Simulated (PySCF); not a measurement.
# C2H6N2, SMILES `CN=NC`: electronic structure

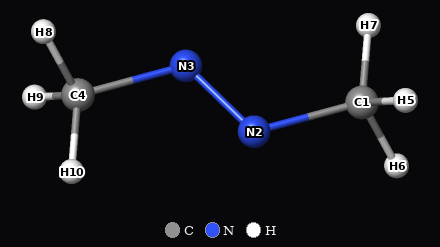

The molecule, with its atoms numbered as below. No frequency check shows the geometry to be a minimum.

Cartesian coordinates (Å):

```
C1       1.7830    0.0696   -0.0003
N2       0.4437   -0.4366   -0.0005
N3      -0.4437    0.4366   -0.0005
C4      -1.7830   -0.0696   -0.0003
H5       2.2879   -0.3306    0.8798
H6       2.2879   -0.3306   -0.8806
H7       1.8257    1.1636    0.0061
H8      -2.2879    0.3306    0.8798
H9      -2.2879    0.3306   -0.8806
H10     -1.8257   -1.1636    0.0061
```

## 1. Removing or adding an electron

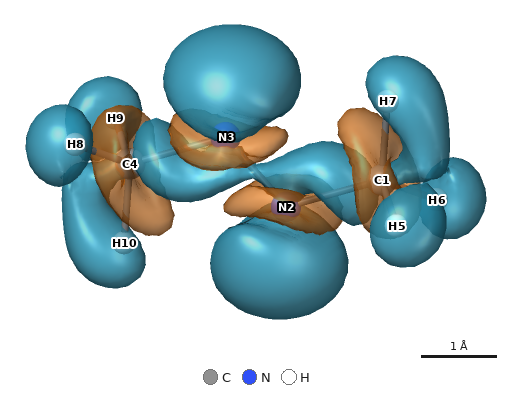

Fukui function f⁻ = ρ(N) − ρ(N−1) at fixed geometry, surfaces at ±0.02 e/Å³ (light blue positive, orange negative).

Method: ωB97X/def2-SVPD; geometry: GFN2-xTB; program: PySCF.

Question: Which atoms respond most to the removal of an electron?

Answer: f⁻ (Hirshfeld-condensed) is largest on N2 and N3 (0.26 each); the vertical ionisation energy is 9.12 eV. Condensed values hint at sites of electrophilic attack but needn't mark the atom that reacts. Orbital relaxation makes it negative in places (0.23 e in all).

| atom | f⁻ | charge |
| --- | --- | --- |
| C1 | +0.07 | −0.09 |
| N2 | +0.26 | −0.05 |
| N3 | +0.26 | −0.05 |
| C4 | +0.07 | −0.09 |
| H5 | +0.06 | +0.05 |
| H6 | +0.06 | +0.05 |
| H7 | +0.06 | +0.04 |
| H8 | +0.06 | +0.05 |
| H9 | +0.06 | +0.05 |
| H10 | +0.06 | +0.04 |

## 2. Localised orbitals

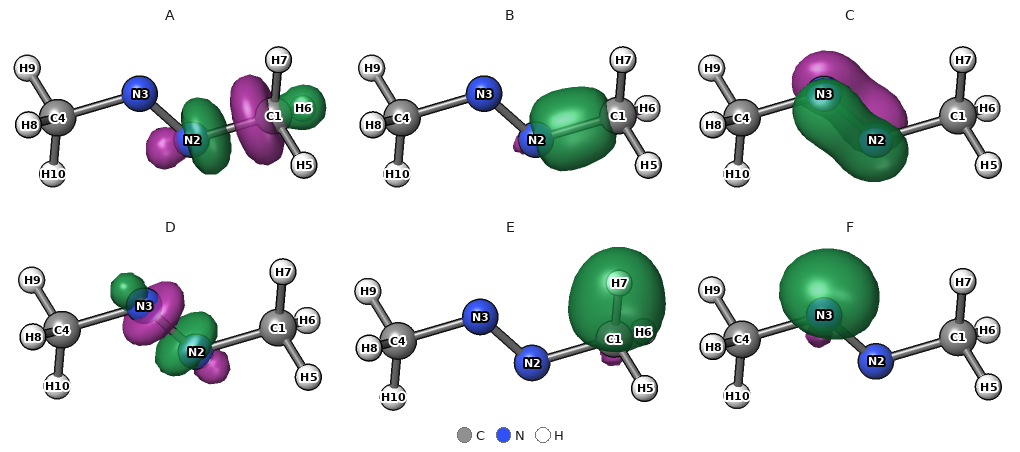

Intrinsic bond orbitals (IBO), occupied and valence-virtual; each surface holds about 70 % of the orbital's density. Energies are diagonal elements of the Fock matrix.

Method: PBE/def2-TZVP; geometry: GFN2-xTB; program: PySCF.

Question: Identify each orbital.

Answer: By panel:
- A: σ* orbital C1–N2 (C1 57 %, N2 42 %; 7.8 eV)
- B: σ bond N2–C1 (N2 57 %, C1 42 %; −16.1 eV)
- C: π bond N3–N2 (N3 49 %, N2 49 %; −9.3 eV)
- D: σ* orbital N2–N3 (N2 50 %, N3 50 %; 12.6 eV)
- E: σ bond C1–H7 (C1 58 %, H7 42 %; −11.9 eV)
- F: lone pair on N3 (sp1.4-type) (N3 98 %; −8.9 eV)

Question: How do all the valence pairs divide up?

Answer: 12 pairs: 9 σ bonds, 2 lone pairs and 1 two-centre π bond.

## 3. Stretching a bond

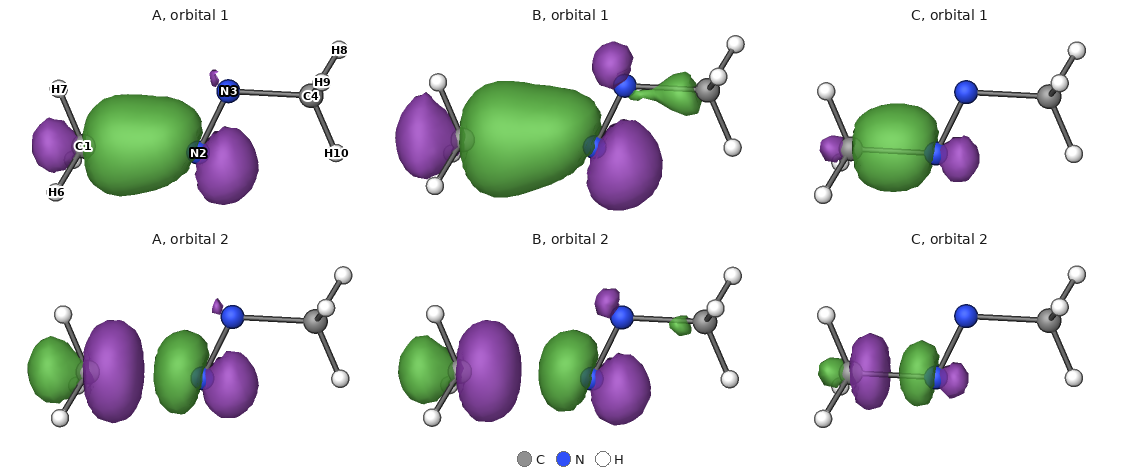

Rigid stretch of the C1–N2 bond. The two CASSCF(2,2) natural orbitals nearest half filling (orbital 1 the more occupied).

Level of theory: 6-311G** basis (PySCF), at a geometry from GFN2-xTB.

Question: The columns are at 1.47, 1.98 and 2.28 Å, in some order. Assign them, and give the occupations.

Answer: A: 1.98 Å, occupations 1.87 and 0.13. B: 2.28 Å, occupations 1.71 and 0.29. C: 1.47 Å, occupations 1.98 and 0.02.

UHF's ⟨S²⟩ passes 1 along the scan (up to 1.35), so it also polarises electrons outside the stretched bond; its energy lowering isn't due to that bond alone.

UHF already breaks spin symmetry near equilibrium here (⟨S²⟩ = 0.20 at 1.47 Å), for reasons apart from this bond.

Question: How much energy does the stretch cost?

Answer: By CASSCF, 2.6 eV from the lowest point of the scan (1.47 Å) to 4.12 Å; RHF gives 7.3 eV from its own lowest point. The fragments aren't relaxed and dynamic correlation is missing, so this isn't a bond dissociation energy.

Timing: 3 timed runs behind this (inputs of 10 atoms) took 18 s to 7.1 min of wall time each, on one thread of Arm Neoverse V1. The hosts were shared, so the times are rough.
